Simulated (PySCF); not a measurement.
C₃H₁₀Al₂Cl₂: NMR shielding calculation

C₃H₁₀Al₂Cl₂, SMILES C[CH](C)[AlH-]1[Cl+][AlH2-][Cl+]1, computed with GIAO PBE0/MINI NMR shielding, non-relativistic, gas phase (PySCF 2.14.0).

The geometry comes from this level: GFN2-xTB. Figures and captions count atoms from 1; the log counts them from 0 in places.

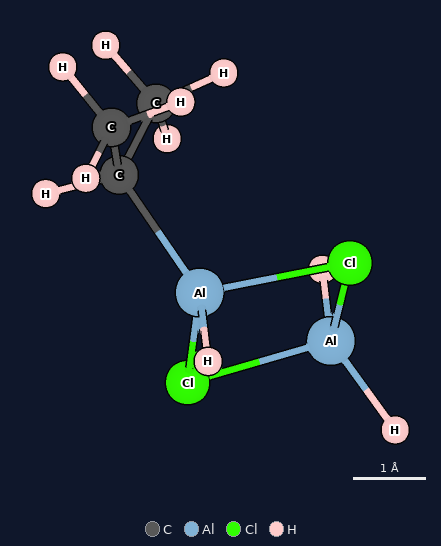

The structure (ball-and-stick view, seen at a tilt). Sticks mark near contacts. Bond lengths as drawn: Al–C 2.01 Å, Al–Cl 2.18 to 2.23 Å, Al–H 1.54 Å, C–C 1.54 Å and C–H 1.09 to 1.10 Å.

## Input
```
{"job": {"kind": "nmr", "xc": "PBE0", "basis": "MINI", "pop": false}, "charge": 0, "multiplicity": 1}
C     -2.048458    -1.192272     0.693882
C     -1.082720    -0.315237    -0.118618
C     -1.210706     1.161887     0.303005
Al     0.774992    -1.056432     0.069029
Cl     2.140912    -0.148528    -1.418423
Al     3.100157     1.027222     0.153338
Cl     1.903779     0.013341     1.660625
H     -1.821698    -1.127898     1.757559
H     -1.949263    -2.236754     0.397028
H     -3.086262    -0.891567     0.548734
H     -1.421490    -0.371263    -1.168441
H     -1.048636     1.269247     1.375649
H     -0.466792     1.774216    -0.213895
H     -2.200112     1.554996     0.069347
H      1.217196    -2.520070     0.220111
H      4.570401     0.581627     0.279561
H      2.621704     2.489514     0.031059
```

The first line tells a small driver script what to run in PySCF; the rest is the geometry in Å.

Run as:
```bash
OMP_NUM_THREADS=1 python <driver script> task.json out
```

## Output
```
coarse grid: 15960 points
cycle   1  E = -1516.6838280910  dE = -6.637e-02  |g| = 2.857e-01  |ddm| = 5.670e+00
cycle   2  E = -1516.7043202034  dE = -2.049e-02  |g| = 2.269e-01  |ddm| = 1.261e+00
cycle   3  E = -1516.7224921857  dE = -1.817e-02  |g| = 3.971e-02  |ddm| = 5.259e-01
cycle   4  E = -1516.7230791749  dE = -5.870e-04  |g| = 6.908e-03  |ddm| = 9.654e-02
cycle   5  E = -1516.7230937808  dE = -1.461e-05  |g| = 1.964e-03  |ddm| = 1.493e-02
cycle   6  E = -1516.7230951336  dE = -1.353e-06  |g| = 1.546e-04  |ddm| = 3.921e-03
final grid: 134616 points
cycle   7  E = -1516.8122305599  dE = -8.949e-06  |g| = 4.135e-03  |ddm| = 1.971e-02
cycle   8  E = -1516.8122311969  dE = -6.370e-07  |g| = 3.959e-03  |ddm| = 1.611e-02
cycle   9  E = -1516.8122367126  dE = -5.516e-06  |g| = 2.960e-04  |ddm| = 8.033e-03
cycle  10  E = -1516.8122367411  dE = -2.856e-08  |g| = 3.133e-05  |ddm| = 5.711e-04
cycle  11  E = -1516.8122367415  dE = -3.351e-10  |g| = 6.063e-06  |ddm| = 7.592e-05
```

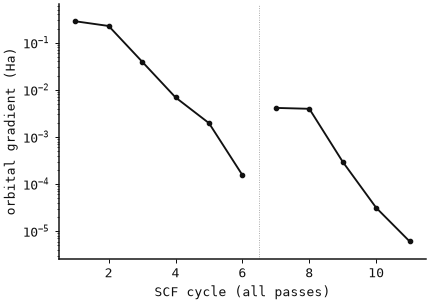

Convergence of the self-consistent field: orbital gradient against the SCF cycle. The dotted line marks the change from a coarse to the final integration grid. The first 6 cycles use a coarse grid, the final grid takes over at cycle 7, and the field converges after 11 cycles in all.

```
converged SCF energy = -1516.8122367415

GIAO shielding tensors (ppm)
atom      isotropic    diamagn.    paramagn.     s11        s22        s33       span
  0 C      197.730     237.274     -39.544    187.995    194.816    210.379     22.384
  1 C      212.475     224.919     -12.445    202.811    208.485    226.128     23.317
  2 C      197.955     237.234     -39.279    190.024    195.495    208.348     18.324
  3 Al     600.044     783.392    -183.348    566.946    580.759    652.428     85.482
  4 Cl    1411.650    1145.233     266.418   1279.555   1336.740   1618.656    339.102
  5 Al     606.835     788.800    -181.965    583.350    603.707    633.447     50.097
  6 Cl    1411.918    1145.118     266.800   1272.782   1340.980   1621.993    349.211
  7 H       30.403      25.670       4.734     24.828     29.312     37.069     12.241
  8 H       29.838      27.075       2.763     23.637     27.690     38.185     14.549
  9 H       29.613      28.492       1.121     23.905     26.147     38.787     14.882
 10 H       29.632      24.934       4.699     24.611     27.005     37.281     12.670
 11 H       30.039      25.095       4.944     25.687     28.748     35.682      9.994
 12 H       29.516      23.263       6.253     22.893     29.764     35.891     12.998
 13 H       29.450      28.137       1.313     23.654     26.024     38.674     15.020
 14 H       27.288      28.704      -1.415     23.426     24.401     34.037     10.611
 15 H       27.213      30.190      -2.977     22.866     24.237     34.537     11.671
 16 H       27.256      27.308      -0.052     23.962     24.361     33.445      9.483
```

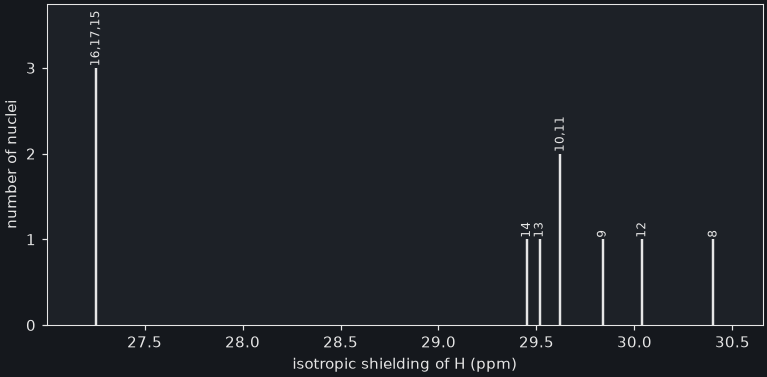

Isotropic shieldings of the hydrogen nuclei in this fixed geometry, labelled by atom number; shielding grows to the right, so chemical shift grows to the left. The least shielded is H16 (27.2 ppm), the most shielded H8 (30.4 ppm).

## Summary

- outcome: converged
- total energy: −1516.812237 hartree
- HOMO: −9.38 eV
- LUMO: −1.79 eV
- dipole moment: 1.23 D
- isotropic shielding, C: 197.7 to 212.5 ppm
- isotropic shielding, Al: 600.0 to 606.8 ppm
- isotropic shielding, Cl: 1411.7 to 1411.9 ppm
- isotropic shielding, H: 27.2 to 30.4 ppm
- hardware: 1 CPU thread, shared host
- wall time: 20 s
- peak memory: 0.46 GiB

## Notes

Settings noted for this run: PBE0/MINI.
